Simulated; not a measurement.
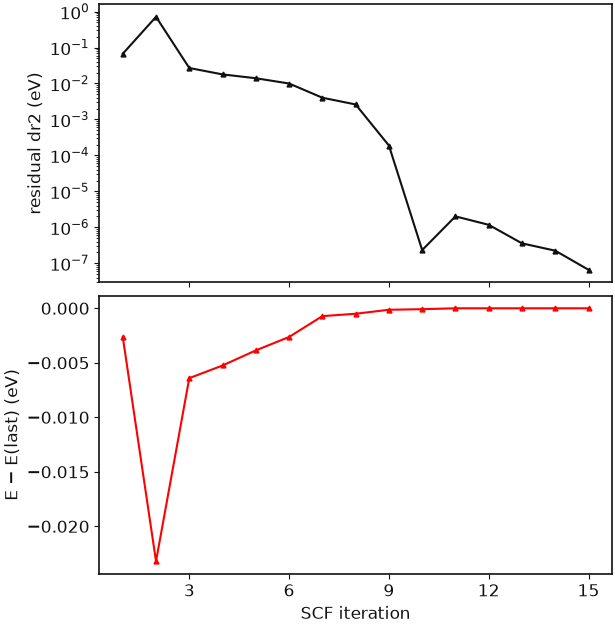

The plot shows the SCF iterations of a calculation: density residual dr2, Harris–Foulkes energy less its last value. The starting density is a sum of atomic densities corrected by a trained network.

Zn$_{2}$SiN$_{2}$ (5 atoms in the cell), run with an electronic-structure code.

```
crystal:
  lattice:
    - [2.7877789676, 0.0, 0.0]
    - [-1.3938894838, 2.4142874061, 0.0]
    - [0.0, 0.0, 14.7878247123]
  atoms:
    - { symbol: Zn, position: [0.0, 0.0, 0.8253488519] }
    - { symbol: Zn, position: [0.0, 0.0, 0.1746511481] }
    - { symbol: Si, position: [0.0, 0.0, 0.0] }
    - { symbol: "N", position: [0.0, 0.0, 0.4628055121] }
    - { symbol: "N", position: [0.0, 0.0, 0.5371944879] }
kpoints:
  mp_grid: { grid: [18, 18, 4] }
hamiltonian:
  xc: pbesol
scf:
  occupations: { method: methfessel_paxton, width: 0.025 }
  lower_state_search: standard
output:
  forces: true
  eigenvalues: true
  stress: true
```

Command:
```bash
dft run input.yaml --threads 1 --pin off --max-ram 2560MiB --backend cpu --events-out ev --progress --plain --runs-dir out
```

**Was self-consistency reached?**

It converged, after 15 iterations. The residual falls unevenly and jumps up by a factor of two or more twice on the way down. From the first spectrum the program read the system as a metal and chose the LDOS preconditioner.

**What is the residual at the start and at the end?**

It starts near 0.07 and ends near 7 × 10⁻⁸ eV.

Time and hardware: the run behind this (5 atoms in its input) took 19 s (wall time) on one thread of Arm Neoverse V2, with a peak memory of 0.48 GiB. The host was shared, so the time is rough. The program was a development build.
